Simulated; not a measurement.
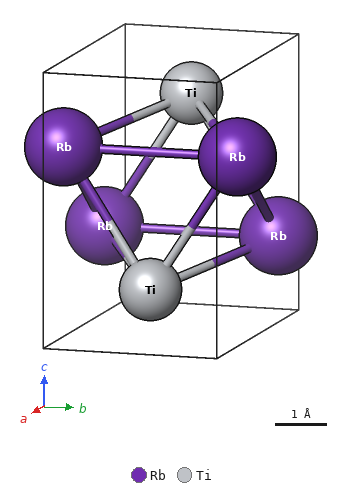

*The structure (ball-and-stick view of the cell of the calculation, seen slightly off an axis).*

**Single-point calculation of RbTi**

System: RbTi (Pmma, 4 atoms in the cell).
Method: DFT PBE, scalar-relativistic, plane waves, PAW, no spin polarisation.

The structure was built on a prototype by a generator; it need not be a known phase. It belongs to a series of runs on one base structure; here: AuCd (B19) type (Pmma, No. 51). Figures and captions count atoms from 1; the log counts them from 0 in places.

Input
```yaml
crystal:
  lattice:
    - [5.4854494559, 0.0, 0.0]
    - [0.0, 3.6300768458, 0.0]
    - [0.0, 0.0, 5.6006899907]
  atoms:
    - { symbol: Rb, position: [0.75, 0.0, 0.687] }
    - { symbol: Rb, position: [0.25, 0.0, 0.313] }
    - { symbol: Ti, position: [0.75, 0.5, 0.188] }
    - { symbol: Ti, position: [0.25, 0.5, 0.812] }
basis:
  ecutwfc: 420
kpoints:
  mp_grid: { grid: [4, 6, 4] }
hamiltonian:
  xc: pbe
scf:
  occupations: { method: gaussian, width: 0.1 }
  lower_state_search: "off"
output:
  forces: true
  stress: true
  eigenvalues: true
```

Run on 1 thread of AMD EPYC (Zen 3), 24 GiB of memory available, shared host.

Launch command:
```bash
dft run input.yaml --threads 1 --pin off --max-ram 2560MiB --backend cpu --events-out ev --progress --plain --runs-dir out
```

Output
```
Engine: dft, x86_64-unknown-linux-gnu
Pseudopotentials: kind: paw
Pseudopotential: Rb, paw, valence charge 9, recommended cutoff 420 eV (normal), Rb.paw
Pseudopotential: Ti, paw, valence charge 12, recommended cutoff 420 eV (normal), Ti.paw
Functional definition: PBE
  parameter kappa = 0.804
  parameter beta = 0.06672455060314922
  exchange = pbe_x(kappa = kappa, mu = beta*pi^2/3)
  correlation = pbe_c(beta = beta)
Crystal: 4 atoms, lattice volume = 111.524 Å³
Basis set: ecut = 420 eV, 2165 PW (Γ), exchange–correlation on 80×50×80 points (8 copies of the dense FFT grid, shifted against one another)
Bands: 26, of which v1, the nominal top of the filled ones, is band 21 counted from 1 (20 counted from 0)
Symmetry: 8 space group operations
Space group: Pmma (ITA 51), of the structure as read, at distance tolerance 4.8e-5 Å
k-points: 36 of 96
Non-local potential: Rb, projectors of the file, l = 0: 3, l = 1: 2, l = 2: 2
Non-local potential: Ti, projectors of the file, l = 0: 3, l = 1: 2, l = 2: 3, l = 3: 1
PAW form: soft (Blöchl's): semilocal exchange-correlation on the pseudo side does not see the compensation charge
PAW one-centre angular grid: Rb, 110 points (default); XC on 64 Gauss nodes
PAW one-centre angular grid: Ti, 590 points (default); XC on 64 Gauss nodes
Initial density: superposition of atomic densities (neutral atoms: chi_scale 0, normalization atom), corrected by the library's trained network
Initial wavefunctions: pseudopotential atomic-orbital guess
Functional: x = pbe(κ = 0.804, μ = 0.2195149727645171), c = pbe(β = 0.06672455060314922)
SCF iter   1: F=—  HF=-11526.461478 eV  |F-HF|=—  |Δ(HF+E_count)|=         —  Δρ=5.52e-3  dr2=5.64e-2  ethr=1.77e-3  ⟨swp⟩=5.0  Hψ=3896  notcnv=0
preconditioner: auto → Kerker (q_TF=auto, 2.318 Å⁻¹)  [metal: Δε(μ)=0.020 eV  Ē_g=7.415 eV  σ=0.100 eV  W_gap=0.11  n_scr=22 (ndim 8)  ℏωp=16.5 eV  f_vac=0.000  D(μ)=7.50/eV (n_scr^D=72)]
SCF iter   2: F=—  HF=-11526.454814 eV  |F-HF|=—  |Δ(HF+E_count)|=   6.66e-3  Δρ=1.95e-3  dr2=6.85e-3  ethr=1.34e-4  ⟨swp⟩=2.0  Hψ=1414  notcnv=0  defer=1
SCF iter   3: F=—  HF=-11526.454368 eV  |F-HF|=—  |Δ(HF+E_count)|=   4.46e-4  Δρ=8.73e-4  dr2=1.38e-3  ethr=1.63e-5  ⟨swp⟩=1.9  Hψ=1042  notcnv=0  defer=1
SCF iter   4: F=—  HF=-11526.454284 eV  |F-HF|=—  |Δ(HF+E_count)|=   8.41e-5  Δρ=2.05e-4  dr2=5.50e-5  ethr=3.28e-6  ⟨swp⟩=2.0  Hψ=1104  notcnv=0  defer=1
SCF iter   5: F=—  HF=-11526.454304 eV  |F-HF|=—  |Δ(HF+E_count)|=   1.99e-5  Δρ=6.55e-5  dr2=5.04e-6  ethr=1.31e-7  ⟨swp⟩=2.8  Hψ=1689  notcnv=0  defer=1
SCF iter   6: F=—  HF=-11526.454304 eV  |F-HF|=—  |Δ(HF+E_count)|=   2.15e-8  Δρ=2.73e-5  dr2=5.88e-7  ethr=1.20e-8  ⟨swp⟩=2.4  Hψ=1367  notcnv=0  defer=1
SCF iter   7: F=-11526.454304 eV  HF=-11526.454304 eV  |F-HF|=2.38e-8  |Δ(HF+E_count)|=   3.75e-8  Δρ=7.42e-6  dr2=6.66e-8  ethr=2.38e-10  ⟨swp⟩=6.3  Hψ=4034  notcnv=0
SCF 1 converged in 7 iterations: F = -11526.454304 eV  dr2 = 6.66e-8
  greatest PAW one-centre occupation: 0.999 electrons in one spin orbital (limit 2), on the Ti atom at site 3 (counted from 0), in its partial waves of l = 0
SCF converged after 7 iterations
Free energy (F): -11526.454304 eV
Harris-Foulkes:  -11526.454304 eV  (|F-HF|=2.38e-8)
Internal energy: -11526.417378 eV  (E = F + TS)
E sigma→0 (E₀):  -11526.435841 eV
Entropy (-TS):   -0.036926 eV (-9.232 meV/atom)
Fermi energy:    8.704235 eV
--- Per-component energies (eV) ---
  E_band       = -526.050891
  E_kinetic    = 928.831136
  E_local      = -3074.871306  (includes V_loc(G=0)·N_el)
  E_nonlocal   = 371.709164
  E_hartree    = 1090.284389
  E_xc         = -452.836133
  E_vxc        = -513.549580  (∫ρ·V_xc dr)
  E_paw        = -7333.499322  (= ΣΔE_a)
  E_vpaw       = -418.728471  (= ΣTr[D̂ρ^β])
  E_aug_tail   = 0.000247  (compensation charges beyond the density's cutoff)
  E_ewald      = -3056.035552
  E_smearing   = -0.036926  (= −TS)
  E_closure    = 0.000000  (closes the sum)
  Σ components = -11526.454304   (vs F -11526.454304, Δ=0.00e0)
--- Forces (eV/Å), atoms counted from 1 ---
  atom   1  Rb     0.00000000     0.00000000     0.27827569
  atom   2  Rb     0.00000000     0.00000000    -0.27827569
  atom   3  Ti     0.00000000     0.00000000    -1.08778407
  atom   4  Ti     0.00000000     0.00000000     1.08778407
  max |Σ_I F_I| component: 0.00e0 eV/Å
--- Stress (GPa, compression-positive) ---
        4.384690       0.000000       0.000000
        0.000000       2.804624       0.000000
        0.000000       0.000000       6.492827
  P = ⅓ Tr σ = 4.5607 GPa (45.607 kbar)
--- Band table (eV; the first three rows and the last of 36) ---
  k-point 0: bands = ["-48.6154", "-48.6110", "-24.9434", "-24.9225", "-24.8948", "-24.8576", "-24.8372", "-24.8317", "-18.8781", "-18.7222", "-3.5606", "-3.3545", "-2.8487", "-2.6742", "-2.6479", "-2.4720", "4.9326", "7.1194", "7.8154", "7.8763", "8.1363", "9.2503", "9.2732", "9.4226", "9.6357", "9.7889"]
  k-point 1: bands = ["-48.6154", "-48.6111", "-24.9426", "-24.9242", "-24.8942", "-24.8581", "-24.8371", "-24.8318", "-18.8714", "-18.7256", "-3.5328", "-3.3343", "-2.9529", "-2.7126", "-2.6458", "-2.4806", "5.4246", "7.2801", "7.9604", "8.0636", "8.1369", "9.1689", "9.3080", "9.4178", "9.4870", "9.7107"]
  k-point 2: bands = ["-48.6153", "-48.6111", "-24.9417", "-24.9260", "-24.8936", "-24.8588", "-24.8369", "-24.8320", "-18.8642", "-18.7294", "-3.5023", "-3.2872", "-3.0815", "-2.7538", "-2.6434", "-2.4896", "6.4416", "6.7412", "8.1336", "8.2167", "8.3426", "9.0075", "9.1275", "9.3863", "9.5950", "9.5962"]
  k-point 35: bands = ["-48.6110", "-48.6110", "-24.9341", "-24.9341", "-24.8706", "-24.8706", "-24.8683", "-24.8683", "-18.7137", "-18.7137", "-3.5427", "-3.5427", "-3.3967", "-3.3967", "-2.5450", "-2.5450", "7.1527", "7.1527", "8.0092", "8.0092", "8.8758", "8.8758", "8.9262", "8.9262", "9.9871", "9.9871"]
```

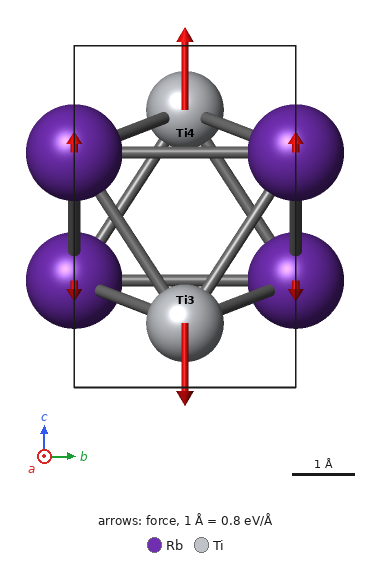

*Forces on the atoms as red arrows (ball-and-stick view of the cell of the calculation, along the a axis; atoms are numbered from 1 in the order of the input).*

The largest act on Ti3, Ti4 (1.09 eV/Å). The geometry is not a stationary point of this energy.

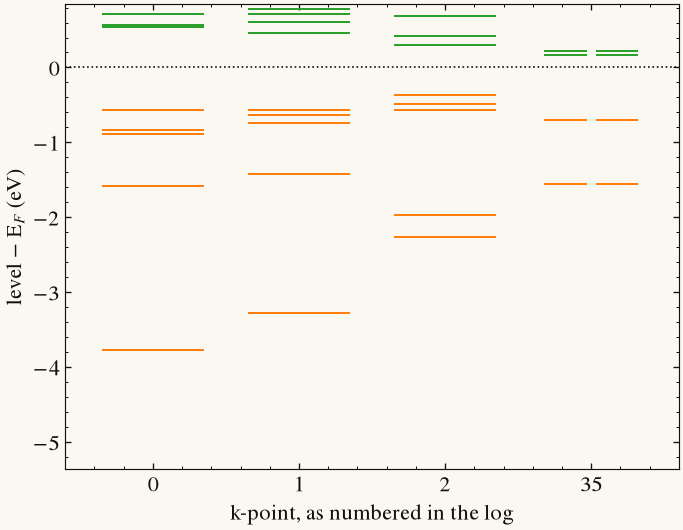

*Kohn–Sham levels near the Fermi level (dotted) at the few k-points that the log prints; levels within 0.02 eV of each other stand side by side.*

The system is metallic on the full mesh.

Summary

| quantity | value |
| --- | --- |
| outcome | converged |
| space group (tolerance 0.01 Å) | Pmma (51) |
| electrons treated | 42 |
| free energy | −11526.4543 eV |
| Fermi energy | 8.704 eV |
| gap on the k-point mesh | none (metallic) |
| pressure | 4.56 GPa |
| largest force (length of the vector) | 1.088 eV/Å |
| wall time | 4 s |
| peak memory | 0.46 GiB |
